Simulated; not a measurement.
# States layer by layer in 1T-GeS₂ bilayer

The density of states of 1T-GeS₂ bilayer, projected onto the atoms of each layer (PBE-D3(BJ), 18 × 18 k-points in the plane). Symbols along the top name the layers, the dashed line is the valence edge. The brightest or darkest 1 % of values share one colour.

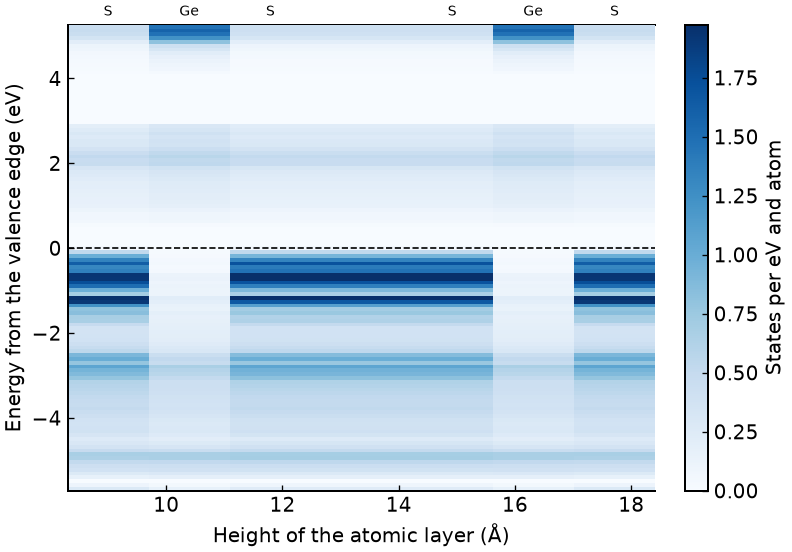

On this mesh of k-points the gap is 0.53 eV, and no layer has states in it. In the top 1 eV of the valence band the S layers at 9.0, 11.8, 14.9 and 17.7 Å have the most states per atom (1.31 per eV), in the lowest 1 eV of the conduction band the Ge layers at 10.4 and 16.3 Å (0.16). The sheet is a model: the run doesn't tell whether it can be made.

Values given without a source come from calculations.

Cost of the run (SCF, bands and DOS, PBE-D3(BJ), GeS2, 6 atoms, k-mesh 18×18×1, cutoff 420 eV): 21 s of wall time on 4 threads of Intel Xeon Platinum 8488C (Sapphire Rapids), shared host.
